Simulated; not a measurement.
# Layer-resolved density of states of CrCl₃ bilayer

The density of states of CrCl₃ bilayer, projected onto the atoms of each layer (PBE+U-D4, 12 × 12 k-points in the plane). Symbols along the top name the layers, the dashed line is the valence edge. The brightest or darkest 1 % of values share one colour.

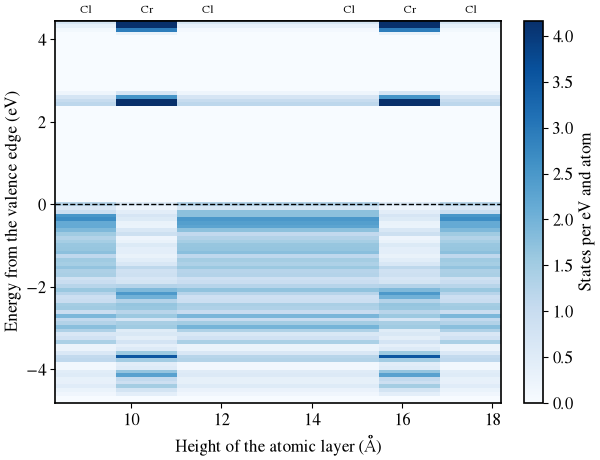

On this mesh of k-points the gap is 2.45 eV, and no layer has states in it. In the top 1 eV of the valence band the Cl layers at 9.0, 11.7, 14.8 and 17.5 Å have the most states per atom (1.67 per eV), in the lowest 1 eV of the conduction band the Cr layers at 10.4 and 16.2 Å (1.03). Only some of the empty bands were computed, so the map stops below the last of them and may lack states near its top. The sheet is a model: the run doesn't tell whether it can be made.

Run time: 7.5 min on 4 threads of Arm Neoverse V1, shared host (SCF, bands and DOS, PBE+U-D4, spin-polarised, CrCl3, 16 atoms, k-mesh 12×12×1, cutoff 420 eV).
